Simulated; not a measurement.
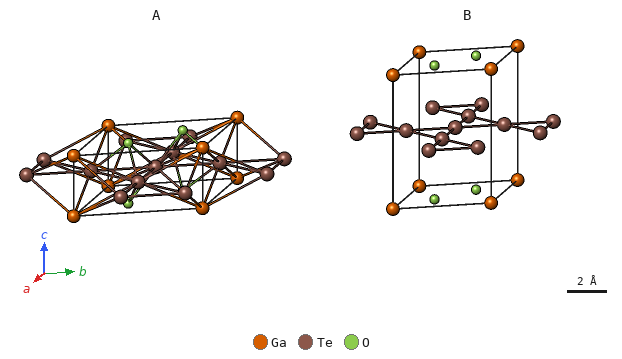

Two geometries of solid GaTe3O2 (a generated structure, set up in P6/mmm) (coarse preliminary run), drawn at one scale. One is the start of a relaxation, the other its converged end. A ball-and-stick model of the cell of the calculation, seen slightly off an axis.

These are results of DFT PBE, scalar-relativistic, plane waves, PAW, not measurements. Set-up: plane-wave cutoff 420 eV; k-point mesh 6 × 6 × 4; occupations gaussian; smearing width 0.1 eV; no spin polarisation; cell and atoms relaxed; force threshold 0.04 eV/Å; at most 70 steps.

Question: Which of the two is the end point?

Answer: Structure A is the relaxed one. The energy falls by 1387 meV per atom in 19 accepted moves (22 points after the start). All forces vanish by symmetry, so only the cell relaxes. The pressure goes from 13.30 to 0.02 GPa. At 3 points the geometry stayed and the basis and grid were re-selected for the new cell (energy shift of 66.4 meV per atom at most each time). The atoms keep their places relative to the cell (all moves are under 0.005 Å). The drawn cell changes as follows: a = b 5.227 → 6.865 Å (+31.3 %), c 7.090 → 3.200 Å (−54.9 %); the volume changes by −22.1 %. Near-neighbour distances that change, for instance: Te–Te 7.090 → 3.200 Å, O–Te 3.853 → 2.547 Å, Te–Te 2.613 → 3.432 Å, Ga–Te 4.404 → 3.787 Å. The space group stays P6/mmm (No. 191). Cost: 7.9 min on 1 thread of Intel(R) Xeon(R) Processor @ 2.50GHz (Skylake/Cascade Lake) (shared host), peak memory 0.51 GiB.
